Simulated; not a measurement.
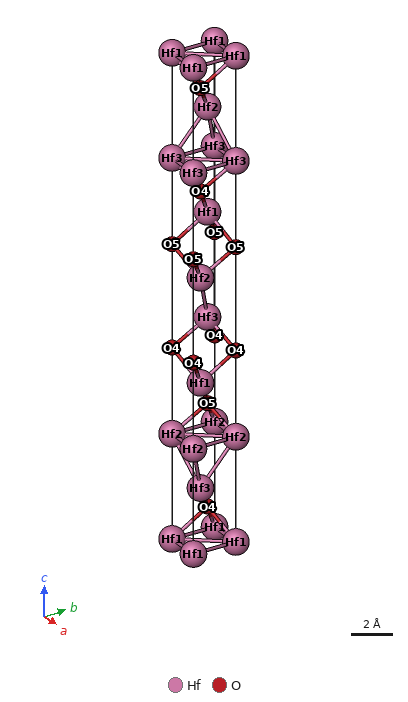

Fig. 1: The structure (ball-and-stick view of the cell 3 times as large as that of the calculation, set on its symmetry axes, seen slightly off an axis; atoms are numbered from 1 in the order of the input).

## Run report: Hf3O2, single-point calculation

Hf3O2 (R-3m, 5 atoms in the cell), set up with DFT, PBE, plane waves, PAW.

The structure was made by swapping elements on the sites of another compound; it need not be a known phase.

The input:
```yaml
crystal:
  lattice:
    - [1.5838627483, 0.9144435841, 8.1579691213]
    - [-1.5838627483, 0.9144435841, 8.1579691213]
    - [0.0, -1.8288871682, 8.1579691213]
  atoms:
    - { symbol: Hf, position: [0.0, 0.0, 0.0], spin: 2.0 }
    - { symbol: Hf, position: [0.2162870396, 0.2162870396, 0.2162870396] }
    - { symbol: Hf, position: [0.7837129604, 0.7837129604, 0.7837129604] }
    - { symbol: O, position: [0.3937545848, 0.3937545848, 0.3937545848] }
    - { symbol: O, position: [0.6062454152, 0.6062454152, 0.6062454152] }
basis:
  ecutwfc: 420
kpoints:
  mp_grid: { grid: [12, 12, 12] }
hamiltonian:
  xc: pbe
scf:
  occupations: { method: gaussian, width: 0.1 }
  max_iter: 75
output:
  forces: true
  eigenvalues: true
  stress: true
```

Command:
```bash
dft run input.yaml --threads 1 --pin off --max-ram 2560MiB --backend cpu --events-out ev --progress --plain --runs-dir out
```

Output:
```
Error: inconsistent input (magnetization.spin_polarized): false but per-atom `spin:`, `per_species`, `initial_magnetization`, `magnetic_field`, or `spin_locking` is set
```

Outcome:

| quantity | value |
| --- | --- |
| outcome | refused by the program |
| space group (tolerance 0.01 Å) | R-3m (166) |
| hardware | 1 thread of Arm Neoverse V2, 128 GiB of memory available, shared host |

Diagnosis:

The input was spoiled on purpose: a moment without spin polarisation (`magnetization` and `crystal.atoms[0].spin`). The program refused the input: “inconsistent input (magnetization.spin_polarized): false but per-atom `spin:`, `per_species`, `initial_magnetization`, `magnetic_field`, or `spin_locking` is set”

The run behind this (5 atoms in its input) lasted 0.02 s of wall time on one thread of Arm Neoverse V2. The machine was shared, so the time is rough. The program was a development build.
